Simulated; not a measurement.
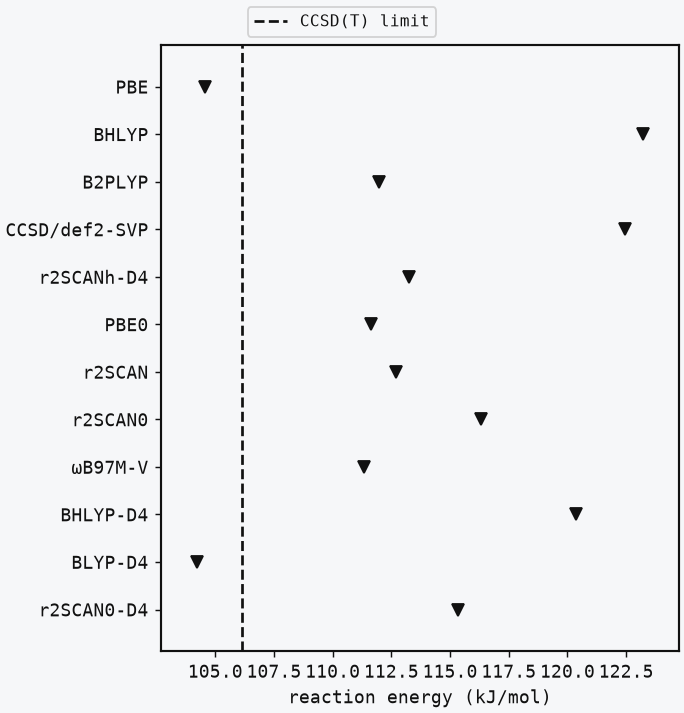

Electronic reaction energy of InCl₂F ([F][In]([Cl])[Cl]) + C₂H₆ (CC) → C₂H₅ClFIn (C[CH2][In]([F])[Cl]) + HCl (Cl) (SMILES in brackets) at several levels (functionals in def2-TZVPP unless a basis is named), isolated molecules at PBE0-D4 triple-zeta geometries, minima by their frequencies, no zero-point or thermal terms. The line is frozen-core CCSD(T) at the basis limit (MP2 extrapolated from triple and quadruple zeta, plus CCSD(T) less MP2 in a smaller set). B2PLYP holds a correlation term that converges slowly with the basis, so part of the distance to the limit is basis error. No dispersion term is added to PBE, BHLYP, B2PLYP, PBE0, r2SCAN and r2SCAN0. The distance of CCSD/def2-SVP to the limit includes basis error. Core potentials past Kr.

> Which level comes closest to the line (CCSD(T) limit), and which misses most?

Closest PBE (104.6 kJ/mol), against 106.1 kJ/mol; farthest BHLYP (123.2 kJ/mol).

> Give the values.

| level | kJ/mol | less CCSD(T) limit |
| --- | --- | --- |
| PBE | 104.6 | −1.6 |
| BHLYP | 123.2 | 17.1 |
| B2PLYP | 112.0 | 5.8 |
| CCSD/def2-SVP | 122.5 | 16.3 |
| r2SCANh-D4 | 113.2 | 7.1 |
| PBE0 | 111.6 | 5.5 |
| r2SCAN | 112.7 | 6.6 |
| r2SCAN0 | 116.3 | 10.2 |
| ωB97M-V | 111.3 | 5.2 |
| BHLYP-D4 | 120.4 | 14.2 |
| BLYP-D4 | 104.2 | −1.9 |
| r2SCAN0-D4 | 115.4 | 9.2 |
| CCSD(T) limit | 106.1 | 0.0 |

Caveats: outer-core shells are correlated without core-valence functions, which makes the correlated values less sure; spin-orbit coupling is left out, and with In it can shift these values; one conformer of each flexible molecule.
